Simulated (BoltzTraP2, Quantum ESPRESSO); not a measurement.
# Band extrema and thermoelectric coefficients of YSb (invented, zincblende type)

How do electrons and holes move in YSb (invented, zincblende type)? Find the band edges, their curvature and the transport coefficients against doping.

Main program and level: Quantum ESPRESSO 7.5; DFT PBE, scalar-relativistic, plane waves, SSSP efficiency pseudopotentials.

### Step 1. Set-up

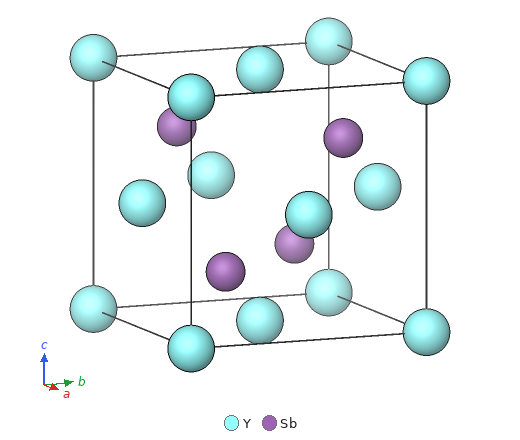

Start, viewed slightly off an axis; yttrium teal, antimony purple. This picture shows the conventional cell, with its axes. Some periodic images of atoms are drawn too.

As a file:

```cif
data_structure
_symmetry_space_group_name_H-M 'F-43m'
_symmetry_Int_Tables_number 216
_cell_length_a 7.6672
_cell_length_b 7.6672
_cell_length_c 7.6672
_cell_angle_alpha 90.000
_cell_angle_beta 90.000
_cell_angle_gamma 90.000
_cell_volume 450.73
loop_
_atom_site_label
_atom_site_type_symbol
_atom_site_symmetry_multiplicity
_atom_site_Wyckoff_symbol
_atom_site_fract_x
_atom_site_fract_y
_atom_site_fract_z
_atom_site_occupancy
Y1 Y 4 a 0.00000 0.00000 0.00000 1
Sb1 Sb 4 d 0.25000 0.25000 0.75000 1
```

### Step 2. A first look on a coarse mesh

A cheap first run: it tells metal from semiconductor and sets the mesh and the occupations of what follows.

Contents of probe.in:

```
&CONTROL
  calculation = 'scf'
  prefix      = 'x'
  outdir      = './tmp'
  pseudo_dir  = './pseudo'
  tprnfor     = .true.
  tstress     = .true.
  verbosity   = 'high'
/
&SYSTEM
  ibrav       = 0
  nat         = 2
  ntyp        = 2
  ecutwfc     = 45.0
  ecutrho     = 360.0
  occupations = 'smearing'
  smearing    = 'gaussian'
  degauss     = 0.01
/
&ELECTRONS
  conv_thr         = 1.0d-07
  mixing_beta      = 0.7
  electron_maxstep = 100
/
ATOMIC_SPECIES
 Y      88.9058  Y.upf
 Sb    121.7600  Sb.upf
CELL_PARAMETERS angstrom
     0.000000000    3.833610000    3.833610000
     3.833610000    0.000000000    3.833610000
     3.833610000    3.833610000    0.000000000
ATOMIC_POSITIONS crystal
 Y      0.000000000   0.000000000   0.000000000
 Sb     0.250000000   0.250000000   0.250000000
K_POINTS automatic
 4 4 4 0 0 0
```

Run with:

```
OMP_NUM_THREADS=1 mpirun -n 4 pw.x -nk 4 -in probe.in > probe.out
```

Log:

```text
Program PWSCF v.7.5

     This program is part of the open-source Quantum ESPRESSO suite
     for quantum simulation of materials; please cite
         "P. Giannozzi et al., J. Phys.:Condens. Matter 21 395502 (2009);
         "P. Giannozzi et al., J. Phys.:Condens. Matter 29 465901 (2017);
         "P. Giannozzi et al., J. Chem. Phys. 152 154105 (2020);
     in publications or presentations arising from this work. More details at

     Message from routine setup:
     using ibrav=0 with symmetry is DISCOURAGED, use correct ibrav instead

     G-vector sticks info
     --------------------
     sticks:   dense  smooth     PW     G-vecs:    dense   smooth      PW
     Sum        2587    1285    379                87651    30923    4813

     Using Slab Decomposition

     bravais-lattice index     =            0
     lattice parameter (alat)  =      10.2452  a.u.
     unit-cell volume          =     760.4145 (a.u.)^3
     number of atoms/cell      =            2
     number of atomic types    =            2
     number of electrons       =        26.00
     number of Kohn-Sham states=           17
     kinetic-energy cutoff     =      45.0000  Ry
     charge density cutoff     =     360.0000  Ry
     scf convergence threshold =      1.0E-07
     mixing beta               =       0.7000
     number of iterations used =            8  plain     mixing
     Exchange-correlation=  SLA  PW   PBX  PBC
                           (   1   4   3   4   0   0   0)

     celldm(1)=  10.245232  celldm(2)=   0.000000  celldm(3)=   0.000000
     celldm(4)=   0.000000  celldm(5)=   0.000000  celldm(6)=   0.000000

     crystal axes: (cart. coord. in units of alat)
               a(1) = (   0.000000   0.707107   0.707107 )
               a(2) = (   0.707107   0.000000   0.707107 )
               a(3) = (   0.707107   0.707107   0.000000 )

     reciprocal axes: (cart. coord. in units 2 pi/alat)
               b(1) = ( -0.707107  0.707107  0.707107 )
               b(2) = (  0.707107 -0.707107  0.707107 )
               b(3) = (  0.707107  0.707107 -0.707107 )

     PseudoPot. # 1 for Y  read from file:
     ./pseudo/Y.upf
     Pseudo is Ultrasoft + core correction, Zval = 11.0
     Using radial grid of  885 points,  6 beta functions with:
                l(1) =   0
                l(2) =   0
                l(3) =   1
                l(4) =   1
                l(5) =   2
                l(6) =   2
     Q(r) pseudized with  6 coefficients,  rinner =    1.200   1.200   1.200
                                                       1.200   1.200

     PseudoPot. # 2 for Sb read from file:
     ./pseudo/Sb.upf
     Pseudo is Ultrasoft + core correction, Zval = 15.0
     Using radial grid of  891 points,  6 beta functions with:
                l(1) =   0
                l(2) =   0
                l(3) =   1
                l(4) =   1
                l(5) =   2
                l(6) =   2
     Q(r) pseudized with  8 coefficients,  rinner =    1.350   1.350   1.350
                                                       1.350   1.350

     atomic species   valence    mass     pseudopotential
     Y                11.00    88.90580     Y ( 1.00)
     Sb               15.00   121.76000     Sb( 1.00)

     24 Sym. Ops. (no inversion) found

                                    s                        frac. trans.

      isym =  1     identity

 cryst.   s( 1) = (     1          0          0      )
                  (     0          1          0      )
                  (     0          0          1      )

 cart.    s( 1) = (  1.0000000 -0.0000000  0.0000000 )
                  ( -0.0000000  1.0000000  0.0000000 )
                  ( -0.0000000  0.0000000  1.0000000 )

      isym =  2     180 deg rotation - cart. axis [0,0,1]

 cryst.   s( 2) = (     0          1         -1      )
                  (     1          0         -1      )
                  (     0          0         -1      )

 cart.    s( 2) = ( -1.0000000  0.0000000  0.0000000 )
                  (  0.0000000 -1.0000000  0.0000000 )
                  (  0.0000000 -0.0000000  1.0000000 )

      isym =  3     180 deg rotation - cart. axis [0,1,0]

 cryst.   s( 3) = (     0         -1          1      )
                  (     0         -1          0      )
                  (     1         -1          0      )

 cart.    s( 3) = ( -1.0000000 -0.0000000 -0.0000000 )
                  (  0.0000000  1.0000000 -0.0000000 )
                  (  0.0000000  0.0000000 -1.0000000 )

      isym =  4     180 deg rotation - cart. axis [1,0,0]

 cryst.   s( 4) = (    -1          0          0      )
                  (    -1          0          1      )
                  (    -1          1          0      )

 cart.    s( 4) = (  1.0000000  0.0000000 -0.0000000 )
                  ( -0.0000000 -1.0000000 -0.0000000 )
                  ( -0.0000000 -0.0000000 -1.0000000 )

      isym =  5     120 deg rotation - cart. axis [-1,-1,-1]

 cryst.   s( 5) = (     0          0          1      )
[...]
cart.    s( 5) = (  0.0000000  1.0000000 -0.0000000 )
[...]
isym =  6     120 deg rotation - cart. axis [-1,1,1]

 cryst.   s( 6) = (     1         -1          0      )
[...]
cart.    s( 6) = ( -0.0000000 -1.0000000 -0.0000000 )
[...]
isym =  7     120 deg rotation - cart. axis [1,1,-1]

 cryst.   s( 7) = (    -1          1          0      )
[...]
cart.    s( 7) = ( -0.0000000  1.0000000  0.0000000 )
[...]
isym =  8     120 deg rotation - cart. axis [1,-1,1]

 cryst.   s( 8) = (     0          0         -1      )
[...]
cart.    s( 8) = (  0.0000000 -1.0000000  0.0000000 )
[...]
isym =  9     120 deg rotation - cart. axis [1,1,1]

 cryst.   s( 9) = (     0          1          0      )
[...]
cart.    s( 9) = ( -0.0000000  0.0000000  1.0000000 )
[...]
isym = 10     120 deg rotation - cart. axis [-1,1,-1]

 cryst.   s(10) = (    -1          0          1      )
[...]
cart.    s(10) = (  0.0000000 -0.0000000  1.0000000 )
[...]
isym = 11     120 deg rotation - cart. axis [1,-1,-1]

 cryst.   s(11) = (     1          0         -1      )
[...]
cart.    s(11) = (  0.0000000  0.0000000 -1.0000000 )
[...]
isym = 12     120 deg rotation - cart. axis [-1,-1,1]

 cryst.   s(12) = (     0         -1          0      )
[...]
Davidson diagonalization with overlap

---- Real-time Memory Report at c_bands before calling an iterative solver
           154 MiB given to the printing process from OS
            73 MiB allocation reported by mallinfo(arena+hblkhd)
------------------
     ethr =  1.57E-09,  avg # of iterations =  3.8

     negative rho (up, down):  4.369E-02 0.000E+00

     End of self-consistent calculation

          k = 0.0000 0.0000 0.0000 (  3839 PWs)   bands (ev):

   -40.4466 -23.9100 -23.9100 -23.9100 -23.9035 -23.9035 -20.3291 -20.3291
   -20.3291  -4.4284   2.6524   2.6524   2.6524   4.7887   5.2166   5.2166
     7.5565

     occupation numbers
     1.0000   1.0000   1.0000   1.0000   1.0000   1.0000   1.0000   1.0000
     1.0000   1.0000   1.0000   1.0000   1.0000   0.0000   0.0000   0.0000
     0.0000

          k = 0.1768 0.1768-0.1768 (  3867 PWs)   bands (ev):

   -40.4466 -23.9099 -23.9099 -23.9093 -23.9035 -23.9035 -20.3331 -20.3298
   -20.3298  -4.2979   2.0308   2.7284   2.7284   5.1728   5.1728   5.8404
     6.2127

     occupation numbers
     1.0000   1.0000   1.0000   1.0000   1.0000   1.0000   1.0000   1.0000
     1.0000   1.0000   1.0000   1.0000   1.0000   0.0000   0.0000   0.0000
     0.0000

          k =-0.3536-0.3536 0.3536 (  3852 PWs)   bands (ev):

   -40.4465 -23.9097 -23.9097 -23.9085 -23.9035 -23.9035 -20.3372 -20.3305
   -20.3305  -4.1594   1.6625   2.7891   2.7891   5.1946   5.3530   5.3530
     6.3570

     occupation numbers
     1.0000   1.0000   1.0000   1.0000   1.0000   1.0000   1.0000   1.0000
     1.0000   1.0000   1.0000   1.0000   1.0000   0.0000   0.0000   0.0000
     0.0000

          k = 0.3536 0.0000 0.0000 (  3895 PWs)   bands (ev):

   -40.4466 -23.9097 -23.9097 -23.9093 -23.9036 -23.9035 -20.3332 -20.3307
   -20.3307  -4.2545   1.9331   2.7575   2.7575   4.7788   5.3887   6.0306
     6.4856

     occupation numbers
     1.0000   1.0000   1.0000   1.0000   1.0000   1.0000   1.0000   1.0000
     1.0000   1.0000   1.0000   1.0000   1.0000   0.0000   0.0000   0.0000
     0.0000

          k =-0.1768-0.5303 0.5303 (  3889 PWs)   bands (ev):

[...]
6.1207

     occupation numbers
[...]
0.0000

          k = 0.0000-0.3536 0.3536 (  3875 PWs)   bands (ev):

[...]
6.0683

     occupation numbers
[...]
0.0000

          k =-0.7071 0.0000 0.0000 (  3892 PWs)   bands (ev):

   -40.4465 -23.9093 -23.9093 -23.9085 -23.9037 -23.9034 -20.3372 -20.3323
   -20.3323  -4.0704   1.5784   2.9094   2.9094   4.5092   5.0234   5.5815
     5.7320

     occupation numbers
     1.0000   1.0000   1.0000   1.0000   1.0000   1.0000   1.0000   1.0000
     1.0000   1.0000   1.0000   1.0000   1.0000   0.0000   0.0000   0.0000
     0.0000

          k =-0.7071 0.3536 0.0000 (  3884 PWs)   bands (ev):

   -40.4465 -23.9094 -23.9094 -23.9083 -23.9036 -23.9035 -20.3365 -20.3330
   -20.3322  -4.0703   1.9518   2.2849   2.8660   4.5097   5.1033   5.4466
     5.8201

     occupation numbers
     1.0000   1.0000   1.0000   1.0000   1.0000   1.0000   1.0000   1.0000
     1.0000   1.0000   1.0000   1.0000   1.0000   0.0000   0.0000   0.0000
     0.0000

     the Fermi energy is     3.7654 ev

!    total energy              =    -272.49294110 Ry
     estimated scf accuracy    <       0.00000002 Ry
     smearing contrib. (-TS)   =      -0.00000000 Ry
     internal energy E=F+TS    =    -272.49294110 Ry

     The total energy is F=E-TS. E is the sum of the following terms:
     one-electron contribution =    -168.79214194 Ry
     hartree contribution      =      89.76488426 Ry
     xc contribution           =     -65.71303973 Ry
     ewald contribution        =    -127.75264369 Ry

     convergence has been achieved in   9 iterations

     negative rho (up, down):  4.369E-02 0.000E+00

     Forces acting on atoms (cartesian axes, Ry/au):

     atom    1 type  1   force =     0.00000000    0.00000000    0.00000000
     atom    2 type  2   force =    -0.00000000   -0.00000000    0.00000000
     The non-local contrib.  to forces
     atom    1 type  1   force =     0.00000000    0.00000000    0.00000000
     atom    2 type  2   force =    -0.00000000    0.00000000    0.00000000
     The ionic contribution  to forces
     atom    1 type  1   force =     0.00000000    0.00000000    0.00000000
     atom    2 type  2   force =     0.00000000   -0.00000000    0.00000000
     The local contribution  to forces
     atom    1 type  1   force =    -0.00000000   -0.00000000    0.00000000
     atom    2 type  2   force =    -0.00000000   -0.00000000   -0.00000000
     The core correction contribution to forces
     atom    1 type  1   force =     0.00000000    0.00000000   -0.00000000
     atom    2 type  2   force =    -0.00000000   -0.00000000   -0.00000000
     The Hubbard contrib.    to forces
     atom    1 type  1   force =     0.00000000    0.00000000    0.00000000
     atom    2 type  2   force =     0.00000000    0.00000000    0.00000000
     The SCF correction term to forces
     atom    1 type  1   force =     0.00000000    0.00000000   -0.00000000
     atom    2 type  2   force =    -0.00000000    0.00000000    0.00000000

     Total force =     0.000000     Total SCF correction =     0.000000

     Computing stress (Cartesian axis) and pressure

     negative rho (up, down):  4.369E-02 0.000E+00
          total   stress  (Ry/bohr**3)                   (kbar)     P=      -61.91
  -0.00042084   0.00000000   0.00000000          -61.91        0.00        0.00
   0.00000000  -0.00042084  -0.00000000            0.00      -61.91       -0.00
   0.00000000  -0.00000000  -0.00042084            0.00       -0.00      -61.91

     kinetic stress (kbar)   7365.67     -0.00      0.00
                               -0.00   7365.67      0.00
                                0.00      0.00   7365.67

     local   stress (kbar)  -5149.50      0.00      0.00
                                0.00  -5149.50      0.00
                                0.00      0.00  -5149.50

     nonloc. stress (kbar)   2696.23      0.00     -0.00
                               -0.00   2696.23     -0.00
                                0.00     -0.00   2696.23

     hartree stress (kbar)   5788.45      0.00      0.00
                                0.00   5788.45      0.00
                                0.00      0.00   5788.45

     exc-cor stress (kbar)   4295.05      0.00     -0.00
                                0.00   4295.05     -0.00
                               -0.00     -0.00   4295.05

     corecor stress (kbar)  -6819.72      0.00      0.00
                                0.00  -6819.72      0.00
                                0.00      0.00  -6819.72

     ewald   stress (kbar)  -8238.08      0.00      0.00
                                0.00  -8238.08      0.00
                                0.00      0.00  -8238.08

     hubbard stress (kbar)      0.00      0.00      0.00
                                0.00      0.00      0.00
                                0.00      0.00      0.00

     DFT-D   stress (kbar)      0.00      0.00      0.00
[...]
XDM     stress (kbar)      0.00      0.00      0.00
[...]
dft-nl  stress (kbar)      0.00      0.00      0.00
                                0.00      0.00      0.00
                                0.00      0.00      0.00

     TS-vdW  stress (kbar)      0.00      0.00      0.00
                                0.00      0.00      0.00
                                0.00      0.00      0.00

     MDB     stress (kbar)      0.00      0.00      0.00
                                0.00      0.00      0.00
                                0.00      0.00      0.00

     3D-RISM stress (kbar)      0.00      0.00      0.00
                                0.00      0.00      0.00
                                0.00      0.00      0.00

     Writing all to output data dir ./tmp/x.save/ :
     XML data file, charge density, pseudopotentials, collected wavefunctions

   JOB DONE.
```

Wall time 9.2 s (4 MPI ranks of Arm Neoverse V1, shared host); peak memory 0.15 GiB; 36 s of CPU time.

A gap read on the k-mesh alone can miss the band edges.

This step gave:

```
free energy                  : -3707.4553 eV
energy per atom              : -1853.7277 eV
volume per atom              : 56.34 Å³
pressure                     : -6.191 GPa
gap on the ground-state mesh : 1.600 eV
```

The cell starts stretched (-6.2 GPa), and the mesh shows a gap of 1.60 eV.

(Part 1 of 6 ends here.)

[Launcher and loader lines and one remark on files are left out of these logs.]

[Logs are printed without paths, hosts, clocks, repeated set-up lines and the standing remarks that a program may print on its own settings, such as how far it seeks lower states.]

[Hosts, paths, dates, database ids (printed as entryN), source tags and the programs' standing remarks are cut or masked in the printed files.]
